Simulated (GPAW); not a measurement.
# HfPbO₃: crystal density minus free atoms

HfPbO₃, cubic, space group Pm3̄m (No. 221), with a = 4.170 Å. The map shows the electron density less that of free, spherical, neutral atoms set at the same places, in a plane through a Hf atom and its nearest O neighbour. It comes from a PBE density from GPAW (a 550 eV cutoff and 5 × 5 × 5 k-points). The geometry is the one relaxed with PBE. Red marks more electrons than in the free atoms, blue fewer; grey discs hide the 0.65 Å about each nucleus in or near the plane.

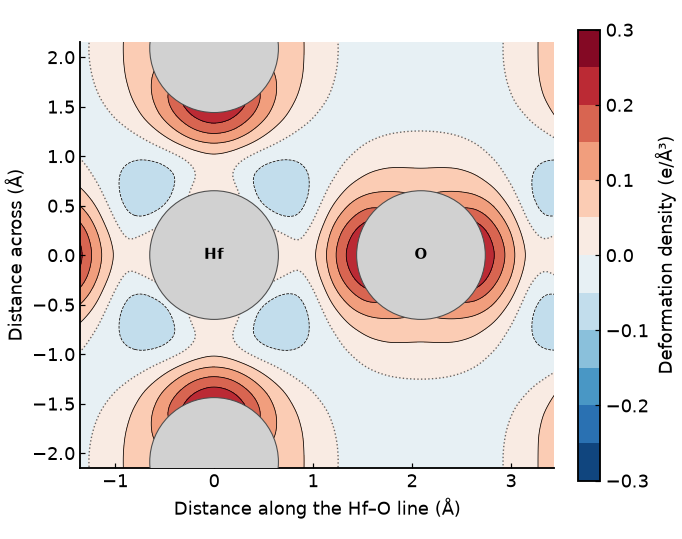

Hf and O are 2.08 Å apart. Halfway between them the deformation density is 0.055 e/Å³. Summed over the region nearest to each atom, the charges are O −0.35 e, Hf +0.48 e and Pb +0.58 e (positive: electrons lost).

Unless a measurement is named, the values are calculated.

Cost of the run (GPAW, SCF and density, PBE, HfPbO3, 5 atoms, k-mesh 5×5×5, cutoff 550 eV): 7.4 s of wall time on 4 MPI ranks of Arm Neoverse V2, shared host.
